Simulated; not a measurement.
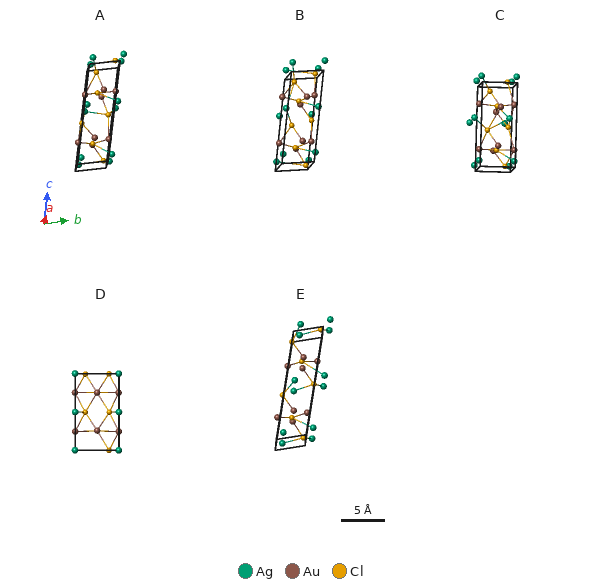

5 geometries from one relaxation of solid AgAu₂Cl₃ (built on the LaAl2Cu3-65 type type), in shuffled order. Style: ball-and-stick. Shown: the cell of the calculation, along the a axis.

Case: shaken.

All numbers below come from an electronic-structure code, DFT, PBEsol, plane waves, PAW. (plane-wave cutoff 420 eV; k-point mesh 4 × 4 × 2; occupations fermi dirac; smearing width 0.05 eV; no spin polarisation; cell and atoms relaxed; force threshold 0.01 eV/Å; at most 120 steps)

Order the frames from highest to lowest energy.

D, C, B, A, E. They are steps 0, 11, 31, 55, 82, at +322 meV per atom, +104 meV per atom, +37.3 meV per atom, +27.5 meV per atom relative to the last. The largest moves relative to the cell, 1.57 Å, are those of Cl atoms. Largest moves by element: Cl 1.57 Å, Ag 1.41 Å, Au 0.40 Å. The volume changes by +5.0 %, with a 5.983 → 7.071 Å (+18.2 %), b 5.817 → 4.705 Å (−19.1 %), c 8.972 → 12.952 Å (+44.4 %), α 89.8° → 82.0°, β 90.7° → 71.7°, γ 118.4° → 128.1°. Near-neighbour distances that change, for instance: Au–Cl 2.657 → 5.054 Å, Au–Cl 2.807 → 5.159 Å, Au–Cl 2.685 → 5.019 Å, Au–Cl 2.776 → 5.094 Å. New near contacts form: Ag–Cl (3.74 → 2.87 Å), Ag–Cl (4.04 → 2.64 Å), Ag–Cl (4.06 → 2.58 Å). Near contacts open: Au–Cl (2.64 → 3.75 Å), Au–Cl (2.64 → 4.00 Å), Au–Cl (2.66 → 3.55 Å), Au–Cl (2.66 → 5.05 Å). Bond angles that change, for instance: Cl–Ag–Cl 178.4° → 101.9°, Cl–Ag–Cl 177.0° → 104.1°, Ag–Cl–Au 92.1° → 116.7°. The space group stays P1 (No. 1). After 70 accepted moves (82 points after the start) the energy has fallen by 322 meV per atom. Largest force component: 0.39 eV/Å at the start, 0.0056 eV/Å at the end. Pressure: −0.88 GPa at the start and 0.01 GPa at the end. The line search rejected the trial steps at points 17, 29, 42, 43, 53, 56, 69, 76 of the run, counted from 0. At 4 points the geometry stayed and the basis and grid were re-selected for the new cell (energy shift of 12.9 meV per atom at most each time).

Cost: the PBEsol relaxation behind this (12 atoms in its input) took 4.2 min of wall time on one NVIDIA H100 GPU, with 2 threads of AMD EPYC 7R13 (Zen 3). The host was shared with other jobs. The program was a development build.
